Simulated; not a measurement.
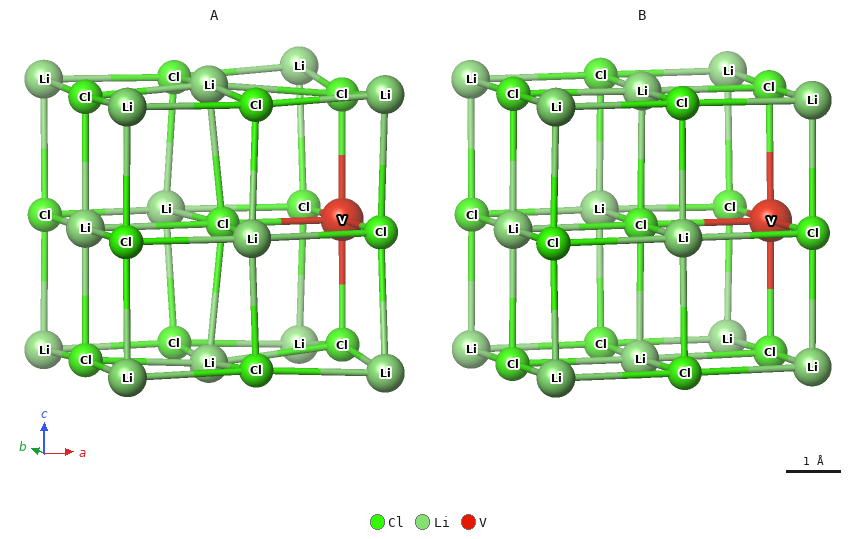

Two geometries of a defect cell of composition Cl32Li31V (cell charge +2), drawn at one scale. One is the start of a relaxation, the other its converged end. The picture is a ball-and-stick view of the atoms within 5.0 Å of the atom that moves most (axes of the cell of the calculation (origin shifted)), seen slightly off an axis.

The calculation used DFT, PBEsol, PAW, plane waves. (plane-wave cutoff 420 eV; k-point mesh 1 × 1 × 1; mesh shifted by (0.25, 0.25, 0.25); collinear spin; atoms relaxed in a fixed cell; force threshold 0.03 eV/Å; at most 80 steps)

**Which one is relaxed?**

Structure A is the relaxed one. The atoms of the start lie slightly off their symmetric places, so part of the fall in energy undoes that. Over 3 geometry steps the energy falls by 1.384 eV per cell of the calculation. Largest force component: 1.4 eV/Å at the start, 0.024 eV/Å at the end. The atom that moves furthest is a Cl atom (0.20 Å along +a). By element the largest moves are Cl 0.20 Å, Li 0.16 Å, V 0.04 Å. The lattice vectors keep their values. Some distances before and after: Cl–V 2.558 → 2.364 Å, Cl–Li 2.525 → 2.706 Å, Cl–V 2.516 → 2.363 Å, Cl–Li 2.493 → 2.645 Å. Bond angles that change, for instance: Li–Cl–Li 179.1° → 168.3°, Li–Cl–V 89.0° → 95.9°, Li–Cl–Li 90.5° → 84.2°.

Limits of the set-up: the cell is charged, on a uniform background, and energies carry no finite-size correction.

Timing: the PBEsol relaxation behind this (64 atoms in its input) took 6.8 s of wall time on one NVIDIA GB200 GPU, with 8 threads of Arm Neoverse V2. Command: `dft run in.yaml --threads 8 --pin off --max-ram 118750MiB --runs-dir r --events-out ev --progress --plain --backend cuda --devices 0, --max-vram 170GiB`. The host was shared, and the program was a development build.
